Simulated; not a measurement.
Run report: C2H8FNSi, molecular dynamics (part 1 of 2)

The run: molecular dynamics of C2H8FNSi. Method and program: RKS PBE0/6-31G.

It belongs to a series of runs on one base structure; here: dynamics from the start. Figures and captions count atoms from 1; the log counts them from 0 in places.

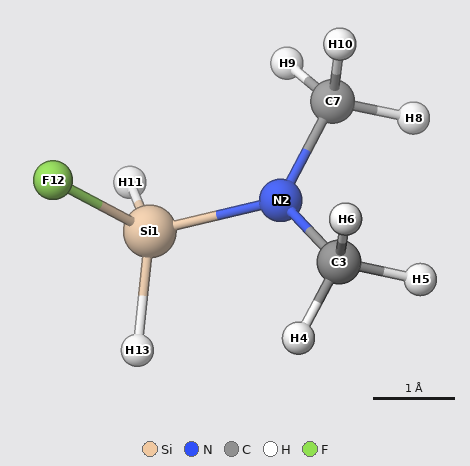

Fig. 1: The starting structure (ball-and-stick view, seen at a tilt; atoms are numbered from 1 in the order of the input).

## Key numbers

| quantity | value |
| --- | --- |
| outcome | finished |
| mean temperature over the second half | 1642 K |
| trajectory | 100 steps, 50 fs |
| ensemble | nve |
| temperature in the input | 3000.0 K |
| time step | 0.5 fs |
| potential energy (last step) | −14274.8436 eV |
| mean-field energy (last step) | −14274.8436 eV |
| largest force (length of the vector) (last step) | 6.557 eV/Å |
| hardware | 1 thread of Arm Neoverse V2, 24 GiB of memory available, shared host |
| wall time | 6 min |
| peak memory | 0.14 GiB |

## Remarks

So short a trajectory is not equilibrated.

## The input
```yaml
crystal:
  periodic: [false, false, false]
  atoms:
    - { symbol: Si, position_ang: [0.012176, -0.04889, 0.025974] }
    - { symbol: "N", position_ang: [0.033101, -0.087998, 1.767502] }
    - { symbol: C, position_ang: [-1.146464, -0.43329, 2.549088] }
    - { symbol: H, position_ang: [-1.899336, -0.901898, 1.908413] }
    - { symbol: H, position_ang: [-0.882121, -1.146449, 3.341871] }
    - { symbol: H, position_ang: [-1.601289, 0.449367, 3.022261] }
    - { symbol: C, position_ang: [1.148279, 0.436702, 2.543757] }
    - { symbol: H, position_ang: [1.437586, -0.278436, 3.326127] }
    - { symbol: H, position_ang: [2.01467, 0.599047, 1.895976] }
    - { symbol: H, position_ang: [0.900494, 1.391705, 3.029947] }
    - { symbol: H, position_ang: [1.42752, -0.172761, -0.443147] }
    - { symbol: F, position_ang: [-0.564759, 1.404647, -0.65924] }
    - { symbol: H, position_ang: [-0.939657, -1.105747, -0.438829] }
basis:
  gaussian: { orbitals: "6-31G" }
hamiltonian:
  xc: pbe0
md:
  timestep: 0.5
  n_steps: 100
  ensemble: nve
  temperature: 3000.0
  initial_velocities: maxwell_boltzmann
  seed: 432908
```

Command:
```bash
dft run input.yaml --threads 1 --pin off --max-ram 2048MiB --backend cpu --events-out ev --progress --plain --runs-dir out
```

## Output
```
Engine: dft, aarch64-unknown-linux-gnu
Functional definition: PBE0
  parameter a = 0.25
  parameter kappa = 0.804
  parameter beta = 0.06672455060314922
  exchange = (1 - a)*pbe_x(kappa = kappa, mu = beta*pi^2/3) + a*exact_x
  correlation = pbe_c(beta = beta)
938 factors; integrals over basis functions are off by at most 1.5e-4 eV
mean field evaluation 1: about -14271.1685 eV, gradient 5.3e1 eV
mean field evaluation 2: about -14264.0934 eV, gradient 7.8e1 eV
mean field evaluation 4: about -14277.0393 eV, gradient 3.3e0 eV
mean field evaluation 8: about -14277.0497 eV, gradient 1.4e-2 eV
mean field -14277.04971336 eV, -524.6718996341 hartree, gradient 7.9e-6 eV, S^2 0.000000; 0 other end points of the search recorded, 0 dependent functions left out
the calculation of the forces begins
reference -14277.04973800 eV, -524.6719005395 hartree; 25, 25 occupied and 40, 40 virtual orbitals, 938 factors
md step     0: t =     0.00 fs  T =  3000.0 K  F+E_penalty+E_count = -14277.04971336 eV  E_kin = 4.265580 eV  conserved = -14272.78413340 eV  (24 SCF iters)
these checks for a lower state are left out or cut short: starts, cluster_reference, orbital_swaps, neighbouring_geometries, increment
938 factors; integrals over basis functions are off by at most 1.6e-4 eV
mean field evaluation 16: about -14276.9153 eV, gradient 3.1e0 eV
mean field -14276.94218434 eV, -524.6679480153 hartree, gradient 4.1e-5 eV, S^2 0.000000; 0 other end points of the search recorded, 0 dependent functions left out
the calculation of the forces begins
reference -14276.94220887 eV, -524.6679489171 hartree; 25, 25 occupied and 40, 40 virtual orbitals, 938 factors
md step     1: t =     0.50 fs  T =  2927.6 K  F+E_penalty+E_count = -14276.94218434 eV  E_kin = 4.162570 eV  conserved = -14272.77961423 eV  (23 SCF iters)
[... from here on the SCF iterations and repeated set-up lines of each step are left out, up to the last step ...]
md step     2: t =     1.00 fs  T =  2735.1 K  F+E_penalty+E_count = -14276.66351634 eV  E_kin = 3.888967 eV  conserved = -14272.77454910 eV  (24 SCF iters)
md step     3: t =     1.50 fs  T =  2473.1 K  F+E_penalty+E_count = -14276.28639484 eV  E_kin = 3.516376 eV  conserved = -14272.77001914 eV  (24 SCF iters)
md step     4: t =     2.00 fs  T =  2188.9 K  F+E_penalty+E_count = -14275.87893176 eV  E_kin = 3.112249 eV  conserved = -14272.76668265 eV  (24 SCF iters)
md step     5: t =     2.50 fs  T =  1918.5 K  F+E_penalty+E_count = -14275.49279285 eV  E_kin = 2.727862 eV  conserved = -14272.76493101 eV  (24 SCF iters)
md step     6: t =     3.00 fs  T =  1682.2 K  F+E_penalty+E_count = -14275.15646013 eV  E_kin = 2.391894 eV  conserved = -14272.76456648 eV  (25 SCF iters)
md step     7: t =     3.50 fs  T =  1485.8 K  F+E_penalty+E_count = -14274.87749547 eV  E_kin = 2.112650 eV  conserved = -14272.76484573 eV  (26 SCF iters)
md step     8: t =     4.00 fs  T =  1327.8 K  F+E_penalty+E_count = -14274.65297394 eV  E_kin = 1.887971 eV  conserved = -14272.76500250 eV  (26 SCF iters)
md step     9: t =     4.50 fs  T =  1206.9 K  F+E_penalty+E_count = -14274.48075629 eV  E_kin = 1.716057 eV  conserved = -14272.76469908 eV  (25 SCF iters)
md step    10: t =     5.00 fs  T =  1125.9 K  F+E_penalty+E_count = -14274.36491897 eV  E_kin = 1.600837 eV  conserved = -14272.76408184 eV  (25 SCF iters)
md step    11: t =     5.50 fs  T =  1090.5 K  F+E_penalty+E_count = -14274.31408799 eV  E_kin = 1.550502 eV  conserved = -14272.76358594 eV  (24 SCF iters)
md step    12: t =     6.00 fs  T =  1105.3 K  F+E_penalty+E_count = -14274.33528785 eV  E_kin = 1.571563 eV  conserved = -14272.76372451 eV  (25 SCF iters)
md step    13: t =     6.50 fs  T =  1168.6 K  F+E_penalty+E_count = -14274.42651120 eV  E_kin = 1.661581 eV  conserved = -14272.76492984 eV  (24 SCF iters)
md step    14: t =     7.00 fs  T =  1268.3 K  F+E_penalty+E_count = -14274.57070994 eV  E_kin = 1.803381 eV  conserved = -14272.76732902 eV  (24 SCF iters)
md step    15: t =     7.50 fs  T =  1381.7 K  F+E_penalty+E_count = -14274.73488646 eV  E_kin = 1.964616 eV  conserved = -14272.77027069 eV  (24 SCF iters)
md step    16: t =     8.00 fs  T =  1483.4 K  F+E_penalty+E_count = -14274.88098102 eV  E_kin = 2.109205 eV  conserved = -14272.77177594 eV  (24 SCF iters)
md step    17: t =     8.50 fs  T =  1564.8 K  F+E_penalty+E_count = -14274.99432177 eV  E_kin = 2.224961 eV  conserved = -14272.76936063 eV  (24 SCF iters)
md step    18: t =     9.00 fs  T =  1652.7 K  F+E_penalty+E_count = -14275.11397951 eV  E_kin = 2.349908 eV  conserved = -14272.76407180 eV  (24 SCF iters)
md step    19: t =     9.50 fs  T =  1792.2 K  F+E_penalty+E_count = -14275.31118341 eV  E_kin = 2.548209 eV  conserved = -14272.76297461 eV  (25 SCF iters)
md step    20: t =    10.00 fs  T =  1987.4 K  F+E_penalty+E_count = -14275.59596926 eV  E_kin = 2.825795 eV  conserved = -14272.77017396 eV  (23 SCF iters)
md step    21: t =    10.50 fs  T =  2173.4 K  F+E_penalty+E_count = -14275.86915590 eV  E_kin = 3.090204 eV  conserved = -14272.77895188 eV  (24 SCF iters)
md step    22: t =    11.00 fs  T =  2269.4 K  F+E_penalty+E_count = -14276.00858032 eV  E_kin = 3.226722 eV  conserved = -14272.78185833 eV  (23 SCF iters)
md step    23: t =    11.50 fs  T =  2243.2 K  F+E_penalty+E_count = -14275.96853098 eV  E_kin = 3.189461 eV  conserved = -14272.77906982 eV  (23 SCF iters)
md step    24: t =    12.00 fs  T =  2116.4 K  F+E_penalty+E_count = -14275.78352670 eV  E_kin = 3.009210 eV  conserved = -14272.77431697 eV  (24 SCF iters)
md step    25: t =    12.50 fs  T =  1933.4 K  F+E_penalty+E_count = -14275.51930329 eV  E_kin = 2.749078 eV  conserved = -14272.77022521 eV  (24 SCF iters)
md step    26: t =    13.00 fs  T =  1735.0 K  F+E_penalty+E_count = -14275.23448378 eV  E_kin = 2.466877 eV  conserved = -14272.76760663 eV  (24 SCF iters)
md step    27: t =    13.50 fs  T =  1547.8 K  F+E_penalty+E_count = -14274.96704952 eV  E_kin = 2.200745 eV  conserved = -14272.76630453 eV  (26 SCF iters)
md step    28: t =    14.00 fs  T =  1385.3 K  F+E_penalty+E_count = -14274.73557722 eV  E_kin = 1.969704 eV  conserved = -14272.76587364 eV  (26 SCF iters)
md step    29: t =    14.50 fs  T =  1251.6 K  F+E_penalty+E_count = -14274.54546041 eV  E_kin = 1.779590 eV  conserved = -14272.76587068 eV  (25 SCF iters)
md step    30: t =    15.00 fs  T =  1146.1 K  F+E_penalty+E_count = -14274.39557010 eV  E_kin = 1.629649 eV  conserved = -14272.76592155 eV  (26 SCF iters)
md step    31: t =    15.50 fs  T =  1067.8 K  F+E_penalty+E_count = -14274.28403409 eV  E_kin = 1.518275 eV  conserved = -14272.76575904 eV  (25 SCF iters)
md step    32: t =    16.00 fs  T =  1017.7 K  F+E_penalty+E_count = -14274.21238121 eV  E_kin = 1.447091 eV  conserved = -14272.76529048 eV  (25 SCF iters)
md step    33: t =    16.50 fs  T =  1000.4 K  F+E_penalty+E_count = -14274.18702134 eV  E_kin = 1.422401 eV  conserved = -14272.76462070 eV  (24 SCF iters)
md step    34: t =    17.00 fs  T =  1022.4 K  F+E_penalty+E_count = -14274.21771133 eV  E_kin = 1.453720 eV  conserved = -14272.76399141 eV  (24 SCF iters)
md step    35: t =    17.50 fs  T =  1090.2 K  F+E_penalty+E_count = -14274.31386297 eV  E_kin = 1.550165 eV  conserved = -14272.76369753 eV  (24 SCF iters)
md step    36: t =    18.00 fs  T =  1206.8 K  F+E_penalty+E_count = -14274.47995884 eV  E_kin = 1.715912 eV  conserved = -14272.76404648 eV  (25 SCF iters)
md step    37: t =    18.50 fs  T =  1368.2 K  F+E_penalty+E_count = -14274.71080472 eV  E_kin = 1.945436 eV  conserved = -14272.76536914 eV  (24 SCF iters)
md step    38: t =    19.00 fs  T =  1560.4 K  F+E_penalty+E_count = -14274.98665495 eV  E_kin = 2.218621 eV  conserved = -14272.76803384 eV  (24 SCF iters)
md step    39: t =    19.50 fs  T =  1755.4 K  F+E_penalty+E_count = -14275.26827520 eV  E_kin = 2.495911 eV  conserved = -14272.77236392 eV  (24 SCF iters)
md step    40: t =    20.00 fs  T =  1909.8 K  F+E_penalty+E_count = -14275.49368074 eV  E_kin = 2.715446 eV  conserved = -14272.77823460 eV  (24 SCF iters)
md step    41: t =    20.50 fs  T =  1968.8 K  F+E_penalty+E_count = -14275.58328259 eV  E_kin = 2.799292 eV  conserved = -14272.78399026 eV  (24 SCF iters)
md step    42: t =    21.00 fs  T =  1887.9 K  F+E_penalty+E_count = -14275.46928545 eV  E_kin = 2.684299 eV  conserved = -14272.78498626 eV  (24 SCF iters)
md step    43: t =    21.50 fs  T =  1680.9 K  F+E_penalty+E_count = -14275.16540546 eV  E_kin = 2.389988 eV  conserved = -14272.77541742 eV  (24 SCF iters)
md step    44: t =    22.00 fs  T =  1462.1 K  F+E_penalty+E_count = -14274.83783821 eV  E_kin = 2.078910 eV  conserved = -14272.75892832 eV  (24 SCF iters)
md step    45: t =    22.50 fs  T =  1391.9 K  F+E_penalty+E_count = -14274.73247058 eV  E_kin = 1.979126 eV  conserved = -14272.75334439 eV  (24 SCF iters)
md step    46: t =    23.00 fs  T =  1522.4 K  F+E_penalty+E_count = -14274.92959713 eV  E_kin = 2.164603 eV  conserved = -14272.76499432 eV  (24 SCF iters)
md step    47: t =    23.50 fs  T =  1746.2 K  F+E_penalty+E_count = -14275.26081374 eV  E_kin = 2.482836 eV  conserved = -14272.77797734 eV  (24 SCF iters)
md step    48: t =    24.00 fs  T =  1924.1 K  F+E_penalty+E_count = -14275.51769274 eV  E_kin = 2.735753 eV  conserved = -14272.78194015 eV  (24 SCF iters)
md step    49: t =    24.50 fs  T =  1991.7 K  F+E_penalty+E_count = -14275.61153937 eV  E_kin = 2.831929 eV  conserved = -14272.77961050 eV  (23 SCF iters)
md step    50: t =    25.00 fs  T =  1953.9 K  F+E_penalty+E_count = -14275.55391507 eV  E_kin = 2.778242 eV  conserved = -14272.77567268 eV  (24 SCF iters)
md step    51: t =    25.50 fs  T =  1842.1 K  F+E_penalty+E_count = -14275.39146521 eV  E_kin = 2.619260 eV  conserved = -14272.77220518 eV  (24 SCF iters)
md step    52: t =    26.00 fs  T =  1689.0 K  F+E_penalty+E_count = -14275.17109179 eV  E_kin = 2.401537 eV  conserved = -14272.76955525 eV  (24 SCF iters)
md step    53: t =    26.50 fs  T =  1521.6 K  F+E_penalty+E_count = -14274.93108154 eV  E_kin = 2.163542 eV  conserved = -14272.76753934 eV  (24 SCF iters)
md step    54: t =    27.00 fs  T =  1361.5 K  F+E_penalty+E_count = -14274.70180746 eV  E_kin = 1.935851 eV  conserved = -14272.76595646 eV  (24 SCF iters)
md step    55: t =    27.50 fs  T =  1225.9 K  F+E_penalty+E_count = -14274.50777647 eV  E_kin = 1.743066 eV  conserved = -14272.76471097 eV  (24 SCF iters)
md step    56: t =    28.00 fs  T =  1128.7 K  F+E_penalty+E_count = -14274.36859651 eV  E_kin = 1.604801 eV  conserved = -14272.76379558 eV  (24 SCF iters)
md step    57: t =    28.50 fs  T =  1080.0 K  F+E_penalty+E_count = -14274.29882370 eV  E_kin = 1.535581 eV  conserved = -14272.76324235 eV  (24 SCF iters)
md step    58: t =    29.00 fs  T =  1086.0 K  F+E_penalty+E_count = -14274.30729591 eV  E_kin = 1.544206 eV  conserved = -14272.76309013 eV  (24 SCF iters)
md step    59: t =    29.50 fs  T =  1148.5 K  F+E_penalty+E_count = -14274.39640370 eV  E_kin = 1.633024 eV  conserved = -14272.76337943 eV  (24 SCF iters)
md step    60: t =    30.00 fs  T =  1264.0 K  F+E_penalty+E_count = -14274.56141390 eV  E_kin = 1.797256 eV  conserved = -14272.76415785 eV  (24 SCF iters)
md step    61: t =    30.50 fs  T =  1423.7 K  F+E_penalty+E_count = -14274.78980315 eV  E_kin = 2.024320 eV  conserved = -14272.76548314 eV  (24 SCF iters)
md step    62: t =    31.00 fs  T =  1612.8 K  F+E_penalty+E_count = -14275.06059646 eV  E_kin = 2.293174 eV  conserved = -14272.76742214 eV  (24 SCF iters)
md step    63: t =    31.50 fs  T =  1810.1 K  F+E_penalty+E_count = -14275.34376324 eV  E_kin = 2.573697 eV  conserved = -14272.77006654 eV  (24 SCF iters)
md step    64: t =    32.00 fs  T =  1987.5 K  F+E_penalty+E_count = -14275.59953637 eV  E_kin = 2.825967 eV  conserved = -14272.77356973 eV  (24 SCF iters)
md step    65: t =    32.50 fs  T =  2109.4 K  F+E_penalty+E_count = -14275.77736999 eV  E_kin = 2.999285 eV  conserved = -14272.77808527 eV  (24 SCF iters)
md step    66: t =    33.00 fs  T =  2133.2 K  F+E_penalty+E_count = -14275.81627513 eV  E_kin = 3.033180 eV  conserved = -14272.78309545 eV  (24 SCF iters)
md step    67: t =    33.50 fs  T =  2019.9 K  F+E_penalty+E_count = -14275.65752733 eV  E_kin = 2.872052 eV  conserved = -14272.78547493 eV  (24 SCF iters)
md step    68: t =    34.00 fs  T =  1770.0 K  F+E_penalty+E_count = -14275.29522121 eV  E_kin = 2.516661 eV  conserved = -14272.77856059 eV  (24 SCF iters)
md step    69: t =    34.50 fs  T =  1478.9 K  F+E_penalty+E_count = -14274.86383354 eV  E_kin = 2.102794 eV  conserved = -14272.76103985 eV  (24 SCF iters)
md step    70: t =    35.00 fs  T =  1320.4 K  F+E_penalty+E_count = -14274.62826267 eV  E_kin = 1.877469 eV  conserved = -14272.75079393 eV  (24 SCF iters)
md step    71: t =    35.50 fs  T =  1383.9 K  F+E_penalty+E_count = -14274.73036327 eV  E_kin = 1.967696 eV  conserved = -14272.76266753 eV  (24 SCF iters)
md step    72: t =    36.00 fs  T =  1563.7 K  F+E_penalty+E_count = -14275.00293321 eV  E_kin = 2.223340 eV  conserved = -14272.77959367 eV  (24 SCF iters)
md step    73: t =    36.50 fs  T =  1690.1 K  F+E_penalty+E_count = -14275.18755909 eV  E_kin = 2.403114 eV  conserved = -14272.78444543 eV  (24 SCF iters)
md step    74: t =    37.00 fs  T =  1688.1 K  F+E_penalty+E_count = -14275.18008463 eV  E_kin = 2.400188 eV  conserved = -14272.77989635 eV  (24 SCF iters)
md step    75: t =    37.50 fs  T =  1580.0 K  F+E_penalty+E_count = -14275.01993911 eV  E_kin = 2.246554 eV  conserved = -14272.77338471 eV  (25 SCF iters)
md step    76: t =    38.00 fs  T =  1421.5 K  F+E_penalty+E_count = -14274.78953434 eV  E_kin = 2.021176 eV  conserved = -14272.76835867 eV  (25 SCF iters)
md step    77: t =    38.50 fs  T =  1261.1 K  F+E_penalty+E_count = -14274.55836762 eV  E_kin = 1.793117 eV  conserved = -14272.76525105 eV  (26 SCF iters)
md step    78: t =    39.00 fs  T =  1130.8 K  F+E_penalty+E_count = -14274.37140328 eV  E_kin = 1.607841 eV  conserved = -14272.76356251 eV  (25 SCF iters)
md step    79: t =    39.50 fs  T =  1048.7 K  F+E_penalty+E_count = -14274.25383273 eV  E_kin = 1.491056 eV  conserved = -14272.76277630 eV  (24 SCF iters)
md step    80: t =    40.00 fs  T =  1023.4 K  F+E_penalty+E_count = -14274.21767704 eV  E_kin = 1.455109 eV  conserved = -14272.76256775 eV  (25 SCF iters)
md step    81: t =    40.50 fs  T =  1057.4 K  F+E_penalty+E_count = -14274.26620183 eV  E_kin = 1.503418 eV  conserved = -14272.76278414 eV  (26 SCF iters)
md step    82: t =    41.00 fs  T =  1148.3 K  F+E_penalty+E_count = -14274.39605383 eV  E_kin = 1.632684 eV  conserved = -14272.76336978 eV  (24 SCF iters)
md step    83: t =    41.50 fs  T =  1289.7 K  F+E_penalty+E_count = -14274.59805894 eV  E_kin = 1.833762 eV  conserved = -14272.76429705 eV  (25 SCF iters)
md step    84: t =    42.00 fs  T =  1471.5 K  F+E_penalty+E_count = -14274.85771682 eV  E_kin = 2.092215 eV  conserved = -14272.76550198 eV  (24 SCF iters)
md step    85: t =    42.50 fs  T =  1680.5 K  F+E_penalty+E_count = -14275.15626773 eV  E_kin = 2.389402 eV  conserved = -14272.76686593 eV  (24 SCF iters)
md step    86: t =    43.00 fs  T =  1901.9 K  F+E_penalty+E_count = -14275.47256918 eV  E_kin = 2.704303 eV  conserved = -14272.76826572 eV  (24 SCF iters)
md step    87: t =    43.50 fs  T =  2120.7 K  F+E_penalty+E_count = -14275.78500293 eV  E_kin = 3.015312 eV  conserved = -14272.76969121 eV  (24 SCF iters)
md step    88: t =    44.00 fs  T =  2321.1 K  F+E_penalty+E_count = -14276.07169735 eV  E_kin = 3.300329 eV  conserved = -14272.77136843 eV  (24 SCF iters)
md step    89: t =    44.50 fs  T =  2485.2 K  F+E_penalty+E_count = -14276.30741812 eV  E_kin = 3.533665 eV  conserved = -14272.77375334 eV  (23 SCF iters)
md step    90: t =    45.00 fs  T =  2588.5 K  F+E_penalty+E_count = -14276.45764571 eV  E_kin = 3.680450 eV  conserved = -14272.77719561 eV  (23 SCF iters)
md step    91: t =    45.50 fs  T =  2598.1 K  F+E_penalty+E_count = -14276.47527470 eV  E_kin = 3.694168 eV  conserved = -14272.78110714 eV  (23 SCF iters)
md step    92: t =    46.00 fs  T =  2482.4 K  F+E_penalty+E_count = -14276.31229398 eV  E_kin = 3.529557 eV  conserved = -14272.78273685 eV  (23 SCF iters)
md step    93: t =    46.50 fs  T =  2239.7 K  F+E_penalty+E_count = -14275.96193053 eV  E_kin = 3.184558 eV  conserved = -14272.77737300 eV  (23 SCF iters)
md step    94: t =    47.00 fs  T =  1938.3 K  F+E_penalty+E_count = -14275.52046857 eV  E_kin = 2.756010 eV  conserved = -14272.76445895 eV  (24 SCF iters)
md step    95: t =    47.50 fs  T =  1704.9 K  F+E_penalty+E_count = -14275.17961833 eV  E_kin = 2.424185 eV  conserved = -14272.75543355 eV  (24 SCF iters)
md step    96: t =    48.00 fs  T =  1621.1 K  F+E_penalty+E_count = -14275.06595354 eV  E_kin = 2.304906 eV  conserved = -14272.76104713 eV  (23 SCF iters)
md step    97: t =    48.50 fs  T =  1639.5 K  F+E_penalty+E_count = -14275.10392041 eV  E_kin = 2.331210 eV  conserved = -14272.77270993 eV  (24 SCF iters)
md step    98: t =    49.00 fs  T =  1649.8 K  F+E_penalty+E_count = -14275.12366789 eV  E_kin = 2.345799 eV  conserved = -14272.77786876 eV  (23 SCF iters)
md step    99: t =    49.50 fs  T =  1587.6 K  F+E_penalty+E_count = -14275.03322469 eV  E_kin = 2.257358 eV  conserved = -14272.77586650 eV  (23 SCF iters)
these checks for a lower state are left out or cut short: starts, cluster_reference, orbital_swaps, neighbouring_geometries, increment
938 factors; integrals over basis functions are off by at most 1.7e-4 eV
mean field evaluation 576: about -14274.8436 eV, gradient 4.8e-2 eV
mean field -14274.84362506 eV, -524.5908273845 hartree, gradient 3.9e-5 eV, S^2 0.000000; 0 other end points of the search recorded, 0 dependent functions left out
the calculation of the forces begins
reference -14274.84364968 eV, -524.5908282894 hartree; 25, 25 occupied and 40, 40 virtual orbitals, 938 factors
938 factors; integrals over basis functions are off by at most 1.7e-4 eV
mean field -14274.84362506 eV, -524.5908273845 hartree, gradient 3.9e-5 eV, S^2 0.000000; 1 other end points of the search recorded, 0 dependent functions left out
the calculation of the forces begins
reference -14274.84364968 eV, -524.5908282894 hartree; 25, 25 occupied and 40, 40 virtual orbitals, 938 factors
md step   100: t =    50.00 fs  T =  1457.4 K  F+E_penalty+E_count = -14274.84362506 eV  E_kin = 2.072232 eV  conserved = -14272.77139300 eV  (26 SCF iters)
```
